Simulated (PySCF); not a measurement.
## Electronic structure of C7H11NS (SMILES CCc1sccc1NC) in real space

Input file:

```
{"job": {"kind": "nmr", "xc": "PBE0", "basis": "pcSseg-1"}, "charge": 0, "multiplicity": 1}
C      2.560488    -0.370180    -0.690813
C      1.862447    -0.296910     0.670026
C      0.646743     0.567000     0.619596
S      0.704027     2.206547     1.186774
C     -0.935104     2.459519     0.744800
C     -1.490891     1.358991     0.183503
C     -0.585141     0.263909     0.097666
N     -0.877762    -0.951943    -0.506296
C     -2.251927    -1.392191    -0.584830
H      3.431960    -1.018902    -0.636340
H      2.883878     0.621923    -0.996968
H      1.880094    -0.756926    -1.446008
H      2.556004     0.106628     1.410003
H      1.584199    -1.307627     0.989957
H     -1.388916     3.413372     0.926304
H     -2.508984     1.325980    -0.158261
H     -0.242027    -1.684100    -0.218801
H     -2.274630    -2.372690    -1.057282
H     -2.816580    -0.700397    -1.209416
H     -2.743025    -1.461325     0.395178
```

Command:

```sh
OMP_NUM_THREADS=1 python probes_run.py task.json out
```

Geometry: GFN2-xTB.

Theory: PBE0/pcSseg-1, SCF density, gas phase, non-relativistic in PySCF.

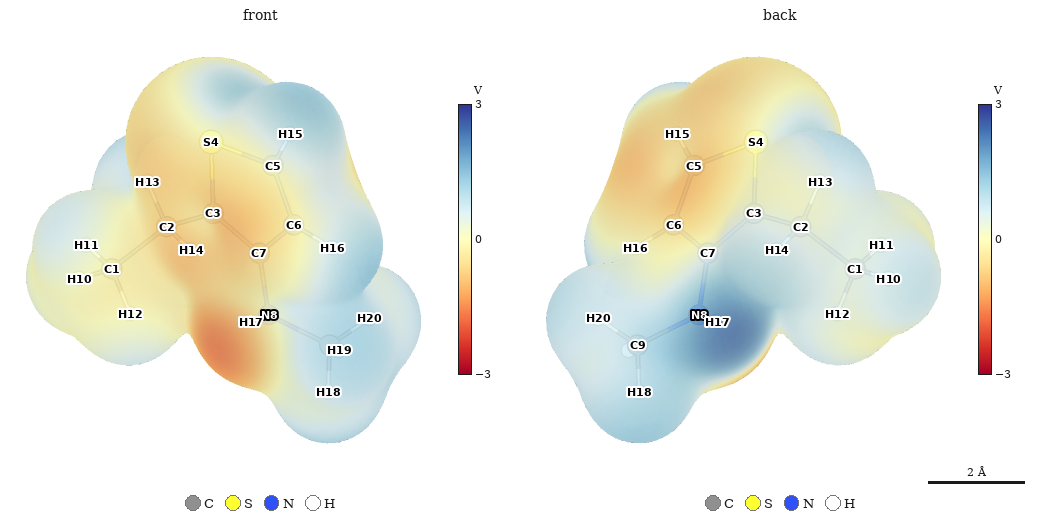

Figure 1. The molecular electrostatic potential painted on the density surface at 0.004 e/bohr³, seen from the front and from behind; the colour scale runs from red (negative) to blue (positive).

Describe the electrostatic potential map.

The most negative region (about −1.5 V) lies over N8, the most positive (about +2.2 V) over H17. N8 is a likely acceptor of a hydrogen bond.

How polar is the molecule by this calculation?

Its dipole moment is 1.89 D.

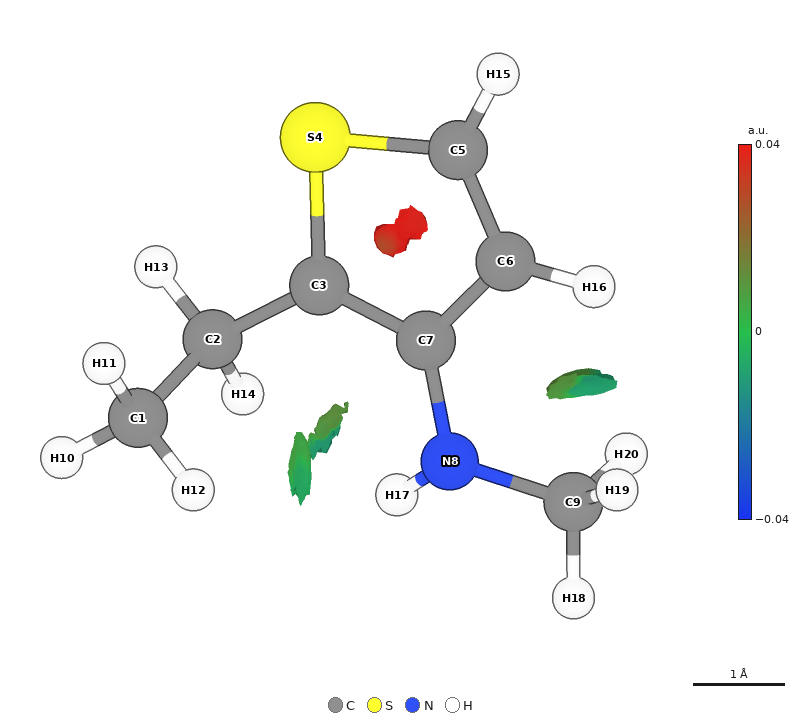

Figure 2. Non-covalent interaction (NCI) plot: the surface where the reduced density gradient is 0.5, for densities under 0.05 a.u., coloured by sign(λ₂)ρ; seen at a tilt.

Which non-covalent interactions does the plot reveal?

- Between H12 and C1 on one side and N8 and H17 on the other: a weak contact (green)
- Near H16, H19 and C9: mostly steric crowding (olive to red)
- Near H17, H14 and C2: mostly steric crowding (olive to red)
- Inside the ring or cage of C3, S4, C5, C6 and C7: steric crowding (red)

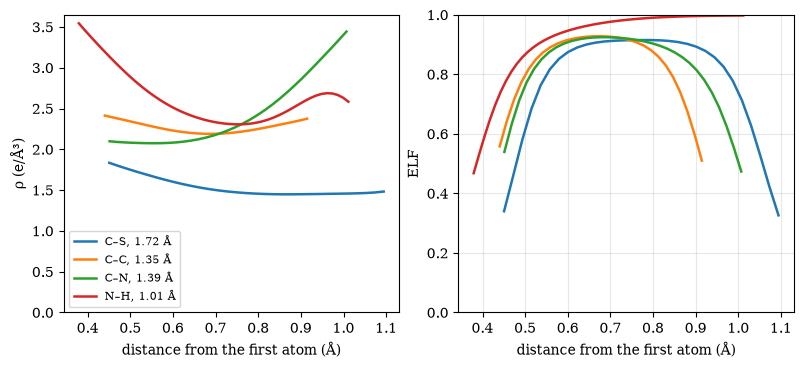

Figure 3. Electron density and electron localisation function along straight lines between neighbouring atoms. The curves leave out the atomic cores.

What can be read from the curves?

C–S (1.72 Å): ρ at the midpoint is about 1.4 e/Å³; the ELF peaks at about 0.90 between the atoms: a covalent bond.
C–C (1.35 Å): the density is about 2.2 e/Å³ at the midpoint; the ELF peaks at about 0.95 between the atoms; localised, covalent bonding.
C–N (1.39 Å): ρ at the midpoint is about 2.2 e/Å³; the ELF peaks at about 0.90 between the atoms (localised, covalent bonding).
N–H (1.01 Å): ρ is about 2.9 e/Å³ halfway; the ELF climbs to about 1 towards the hydrogen, as it does in any bond to H (an ordinary covalent bond to hydrogen).

The PBE0/pcSseg-1 NMR shielding run behind this (20 atoms in its input) took 53 s of wall time on one thread of Arm Neoverse V1, with a peak memory of 0.96 GiB. The host was shared with other jobs, which can slow a run.
